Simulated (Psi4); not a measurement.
Property calculation, with input and output: B₂H₄F (charge −1)

The run: property calculation of B₂H₄F, charge −1, SMILES B[BH2-]F. Method and program: SCAN/def2-TZVPD, RKS (Psi4 1.11).

The run did not end well. The geometry comes from this level: GFN2-xTB.

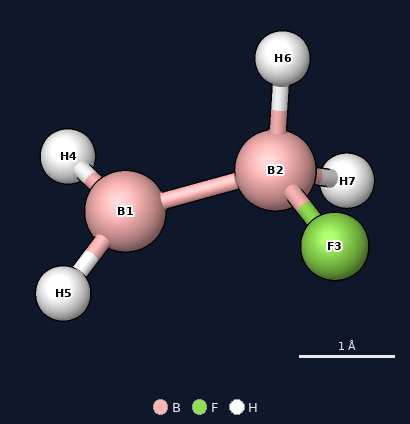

The structure (ball-and-stick view, seen at a tilt; atoms are numbered from 1 in the order of the input). Bond lengths as drawn: B–B 1.68 Å, B–F 1.48 Å and B–H 1.19 to 1.24 Å.

The input (input.in):
```
memory 1600 MB

molecule {
  -1 1
  B     -0.557490    -0.547080    -0.606600
  B      0.368860     0.392230     0.434760
  F      1.833710     0.217080     0.299000
  H     -1.752900    -0.488230    -0.588920
  H     -0.165490    -1.324120    -1.424330
  H      0.111990     0.150390     1.619360
  H      0.161310     1.599740     0.266740
  symmetry c1
}

set {
  basis def2-TZVPD
  reference rks
  puream true
  scf_type direct
  dft_radial_points 99
  dft_spherical_points 590
  ints_tolerance 0.0001
  maxiter 60
}

E, wfn = energy("scan", return_wfn=True)
oeprop(wfn, "DIPOLE", "QUADRUPOLE", "MULLIKEN_CHARGES", "LOWDIN_CHARGES", title="SCAN")
```

Hardware: 1 thread of Intel Xeon (Granite Rapids), 64 GiB of memory available, shared host.

Launched with:
```bash
psi4 input.in input.out -n 1
```

What the program printed:
```
Psi4 1.11 release

   => Loading Basis Set <=

    Name: DEF2-TZVPD
    Role: ORBITAL
    Keyword: BASIS

         ---------------------------------------------------------
                                   SCF
                              RKS Reference
                        1 Threads,   1525 MiB Core
         ---------------------------------------------------------

  ==> Geometry <==

    Molecular point group: c1
    Full point group: C1

    Geometry (in Angstrom), charge = -1, multiplicity = 1:

       Center              X                  Y                   Z               Mass
    ------------   -----------------  -----------------  -----------------  -----------------
         B           -1.247924578820    -0.599394400700    -0.687858059043    11.009305360000
         B           -0.321574578820     0.339915599300     0.353501940957    11.009305360000
         F            1.143275421180     0.164765599300     0.217741940957    18.998403162730
         H           -2.443334578820    -0.540544400700    -0.670178059043     1.007825032230
         H           -0.855924578820    -1.376434400700    -1.505588059043     1.007825032230
         H           -0.578444578820     0.098075599300     1.538101940957     1.007825032230
         H           -0.529124578820     1.547425599300     0.185481940957     1.007825032230

  Running in c1 symmetry.

  Rotational constants: A =      1.24951  B =      0.27193  C =      0.23570 [cm^-1]
  Rotational constants: A =  37459.47242  B =   8152.30262  C =   7066.24927 [MHz]
  Nuclear repulsion =   54.246339642168934

  Charge       = -1
  Multiplicity = 1
  Electrons    = 24
  Nalpha       = 12
  Nbeta        = 12

  ==> Algorithm <==

  SCF Algorithm Type is DIRECT.
  DIIS enabled.
  MOM disabled.
  Fractional occupation disabled.
  Guess Type is SAD.
  Energy threshold   = 1.00e-06
  Density threshold  = 1.00e-06
  Integral threshold = 1.00e-04

  ==> Primary Basis <==

  Basis Set: DEF2-TZVPD
    Blend: DEF2-TZVPD
    Number of shells: 60
    Number of basis functions: 150
    Number of Cartesian functions: 168
    Spherical Harmonics?: true
    Max angular momentum: 3

  ==> DFT Potential <==

   => LibXC <=

    Version 7.1.2

   => Composite Functional: SCAN <=

    Deriv               =              1
    GGA                 =           TRUE
    Meta                =           TRUE

    Exchange Hybrid     =          FALSE
    MP2 Hybrid          =          FALSE

   => Exchange Functionals <=

    1.0000   XC_MGGA_X_SCAN

   => Correlation Functionals <=

    1.0000   XC_MGGA_C_SCAN

   => LibXC Density Thresholds  <==

    XC_MGGA_C_SCAN:  1.00E-15
    XC_MGGA_X_SCAN:  1.00E-15

   => Molecular Quadrature <=

    Radial Scheme          =       TREUTLER
    Pruning Scheme         =           NONE
    Nuclear Scheme         =       TREUTLER

    Blocking Scheme        =         OCTREE
    BS radius alpha        =              1
    Pruning alpha          =              1
    Radial Points          =             99
    Spherical Points       =            590
    Total Points           =         394078
    Total Blocks           =           2877
    Max Points             =            256
    Max Functions          =            148
    Weights Tolerance      =       1.00E-15

   => Loading Basis Set <=

    Name: (DEF2-TZVPD AUX)
    Role: JKFIT
    Keyword: DF_BASIS_SCF

  Starting with a DF guess...

  ==> Integral Setup <==

  DFHelper Memory: AOs need 0.053 GiB; user supplied 0.053 GiB.
  SCF_SUBTYPE=INCORE selected. In-core MEM_DF algorithm will be used.
  Using in-core AOs.

  ==> MemDFJK: Density-Fitted J/K Matrices <==

    J tasked:                   Yes
    K tasked:                    No
    wK tasked:                   No
    Memory [MiB]:                54
    Algorithm:                 Core
    Schwarz Cutoff:           1E-04
    Mask sparsity (%):       4.6578
    Fitting Condition:        1E-10

   => Auxiliary Basis Set <=

  Basis Set: (DEF2-TZVPD AUX)
    Blend: DEF2-UNIVERSAL-JKFIT
    Number of shells: 99
    Number of basis functions: 299
    Number of Cartesian functions: 351
    Spherical Harmonics?: true
    Max angular momentum: 4

  Cached 25.0% of DFT collocation blocks in 0.936 [GiB].

  Minimum eigenvalue in the overlap matrix is 8.0289081809E-06.
  Reciprocal condition number of the overlap matrix is 7.7681514161E-07.
    Using symmetric orthogonalization.

  ==> Pre-Iterations <==

  SCF Guess: Superposition of Atomic Densities via on-the-fly atomic UHF (no occupation information).

   -------------------------
    Irrep   Nso     Nmo
   -------------------------
     A        150     150
   -------------------------
    Total     150     150
   -------------------------

  ==> Iterations <==

                           Total Energy        Delta E     RMS |[F,P]|

   @DF-RKS iter SAD:  -151.11327698924455   -1.51113e+02   0.00000e+00
   @DF-RKS iter   1:  -151.65133661269252   -5.38060e-01   4.78402e-03 ADIIS/DIIS
   @DF-RKS iter   2:  -150.41157063106775    1.23977e+00   8.74471e-03 ADIIS/DIIS
   @DF-RKS iter   3:  -151.95818951571769   -1.54662e+00   1.47806e-03 ADIIS/DIIS
   @DF-RKS iter   4:  -151.97130028487175   -1.31108e-02   9.42638e-04 ADIIS/DIIS
   @DF-RKS iter   5:  -151.98189113369466   -1.05908e-02   1.25549e-04 ADIIS/DIIS
   @DF-RKS iter   6:  -151.98207034242080   -1.79209e-04   4.49919e-05 DIIS
   @DF-RKS iter   7:  -151.98209383687637   -2.34945e-05   2.02071e-05 DIIS
   @DF-RKS iter   8:  -151.98210137971256   -7.54284e-06   4.10976e-06 DIIS
   @DF-RKS iter   9:  -151.98210168080837   -3.01096e-07   9.81135e-07 DIIS

  DF guess converged.

  ==> DirectJK: Integral-Direct J/K Matrices <==

    J tasked:                  Yes
    K tasked:                   No
    wK tasked:                  No
    Integrals threads:           1
    Screening Type:           CSAM
    Screening Cutoff:        1E-04
    Incremental Fock:           No

   @RKS iter  10:  -151.98183758378661   -1.51982e+02   3.20370e-04 ADIIS/DIIS
   @RKS iter  11:  -151.98223333727188   -3.95753e-04   2.00439e-04 ADIIS/DIIS
   @RKS iter  12:  -151.98246980378201   -2.36467e-04   2.11455e-04 ADIIS/DIIS
   @RKS iter  13:  -151.98238788367803    8.19201e-05   1.95696e-04 ADIIS/DIIS
   @RKS iter  14:  -151.98203340083785    3.54483e-04   2.13318e-04 ADIIS/DIIS
   @RKS iter  15:  -151.98167414607212    3.59255e-04   3.03269e-04 ADIIS/DIIS
   @RKS iter  16:  -151.98189478273198   -2.20637e-04   2.46293e-04 ADIIS/DIIS
   @RKS iter  17:  -151.98247003955981   -5.75257e-04   2.51677e-04 ADIIS/DIIS
   @RKS iter  18:  -151.98273018629982   -2.60147e-04   4.43823e-04 ADIIS/DIIS
   @RKS iter  19:  -151.98195161659487    7.78570e-04   2.61615e-04 ADIIS/DIIS
[... 31 lines of further cycles ...]
   @RKS iter  51:  -151.98207643998012    9.66025e-05   2.43249e-04 ADIIS/DIIS
   @RKS iter  52:  -151.98234282956400   -2.66390e-04   2.37747e-04 ADIIS/DIIS
   @RKS iter  53:  -151.98238149550863   -3.86659e-05   2.45966e-04 ADIIS/DIIS
   @RKS iter  54:  -151.98259770132449   -2.16206e-04   3.59560e-04 ADIIS/DIIS
   @RKS iter  55:  -151.98272737585503   -1.29675e-04   4.56779e-04 ADIIS/DIIS
   @RKS iter  56:  -151.98271778756251    9.58829e-06   4.43076e-04 ADIIS/DIIS
   @RKS iter  57:  -151.98269672580548    2.10618e-05   4.31386e-04 ADIIS/DIIS
   @RKS iter  58:  -151.70356754102477    2.79129e-01   8.12754e-02 ADIIS/DIIS
   @RKS iter  59:  -151.98353024273359   -2.79963e-01   4.50628e-04 ADIIS/DIIS
   @RKS iter  60:  -151.98260583308610    9.24410e-04   3.66772e-04 ADIIS/DIIS

PsiException: Could not converge SCF iterations in 60 iterations.

  Failed to converge.

psi4.driver.p4util.exceptions.SCFConvergenceError: Could not converge SCF iterations in 60 iterations.

Printing out the relevant lines from the Psithon --> Python processed input file:
    core.set_global_option("SCF_TYPE", "direct")
    core.set_global_option("DFT_RADIAL_POINTS", 99)
    core.set_global_option("DFT_SPHERICAL_POINTS", 590)
    core.set_global_option("INTS_TOLERANCE", 0.0001)
    core.set_global_option("MAXITER", 60)
--> E, wfn = energy("scan", return_wfn=True)
    oeprop(wfn, "DIPOLE", "QUADRUPOLE", "MULLIKEN_CHARGES", "LOWDIN_CHARGES", title="SCAN")

!------------------------------------------------------!
!                                                      !
!  Could not converge SCF iterations in 60 iterations. !
!                                                      !
!------------------------------------------------------!

    Psi4 run time: 0:03:57.27
```

What the run reported:

- outcome: not converged
- wall time: 4 min
- peak memory: 1.2 GiB

The run did not converge: “Could not converge SCF iterations in 60 iterations.” Its last values are not results.
